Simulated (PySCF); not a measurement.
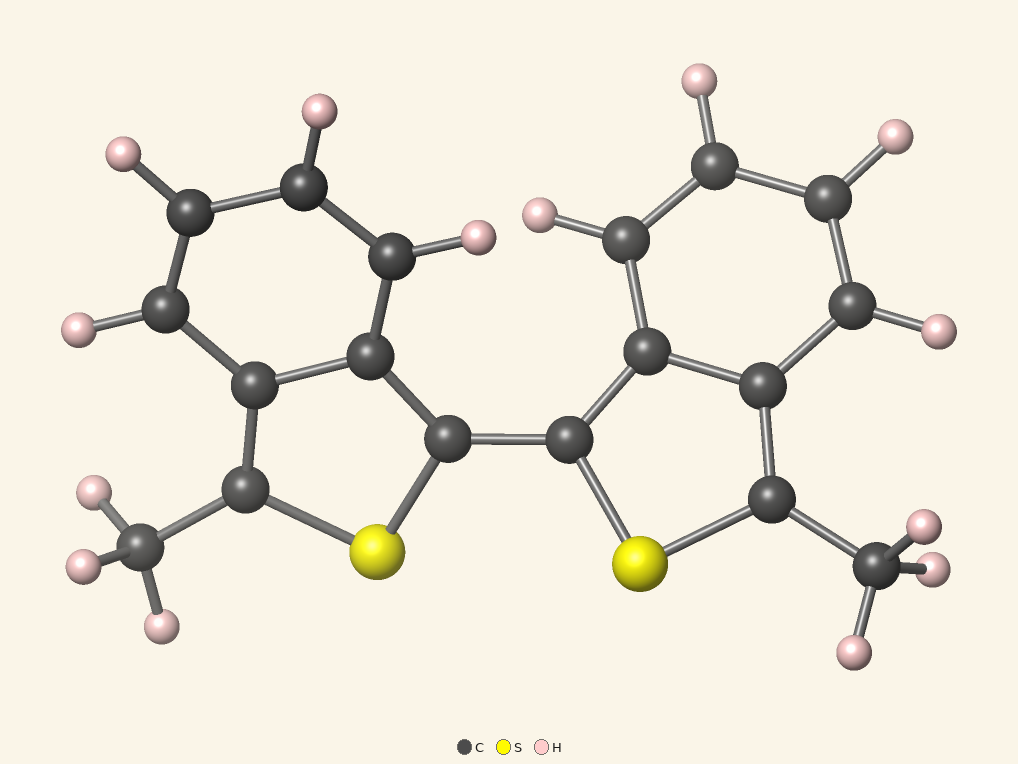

The computed structure is the end point of a GFN2-xTB optimisation. No frequency run is at hand to confirm it as a minimum. Level of theory: PBE/6-31G*, gas phase (PySCF 2.14.0). Excitations: vertical, linear response.

Computed properties:

The species is C18H14S2 (`Cc1sc(-c2sc(C)c3ccccc23)c2ccccc12`).
- dipole moment: 0.18 D
- HOMO energy (Kohn–Sham orbital): −4.02 eV
- LUMO energy (Kohn–Sham orbital): −2.19 eV
- HOMO–LUMO gap: 1.82 eV
- mean static polarisability: 253.8 bohr³
- lowest vertical singlet excitation: 2.39 eV
- its oscillator strength: 0.251

The TDDFT PBE/6-31G* run behind this (34 atoms in its input) took 73 s (wall time) on one thread of Arm Neoverse N1, with a peak memory of 0.62 GiB. The host was shared with other jobs.
